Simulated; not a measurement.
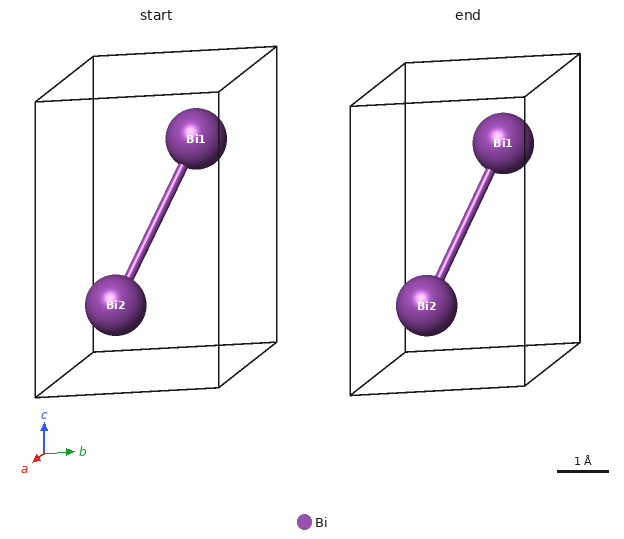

The structure of solid Bi (built on the hcp type) (coarse preliminary run) before (left) and after (right) a relaxation, at one scale.

Style: ball-and-stick. Shown: the cell of the calculation, slightly off an axis.

Method: DFT PBE, scalar-relativistic, plane waves, PAW.

Input
```yaml
crystal:
  lattice:
    - [3.6848437729, 0.0, 0.0]
    - [-1.8424218865, 3.1911683163, 0.0]
    - [0.0, 0.0, 6.0185781624]
  atoms:
    - { symbol: Bi, position: [0.3333333333, 0.6666666667, 0.75] }
    - { symbol: Bi, position: [0.6666666667, 0.3333333333, 0.25] }
basis:
  ecutwfc: 600
  ecutrho_ratio: 5
kpoints:
  mp_grid: { grid: [6, 6, 4] }
hamiltonian:
  xc: pbe
scf:
  occupations: { method: gaussian, width: 0.05 }
output:
  forces: true
  stress: true
  eigenvalues: true
relax:
  f_tol: 0.03
  max_steps: 60
  cell: { stress_tol: 0.3 }
```

Describe what moved and what it gained.

Answer. The energy falls by 0.145 eV per cell of the calculation in 2 accepted moves (3 points after the start). All forces vanish by symmetry, so only the cell relaxes. The pressure goes from −4.95 to −0.10 GPa. At 1 point the geometry stayed and the basis and grid were re-selected for the new cell (energy shift of 0.1 meV per cell of the calculation at most each time). No atom moves by more than 0.005 Å relative to the cell. The drawn cell changes as follows: a = b 3.685 → 3.509 Å (−4.8 %), c 6.019 → 5.883 Å (−2.3 %); the volume changes by −11.3 %. Among the contacts that change: Bi1–Bi1 3.685 → 3.509 Å, Bi1–Bi2 3.685 → 3.572 Å. The space group stays P6_3/mmc (No. 194).

Cost: the PBE cell relaxation behind this (2 atoms in its input) needed 6 s of wall time on 2 threads (processor not recorded). The program was a development build.
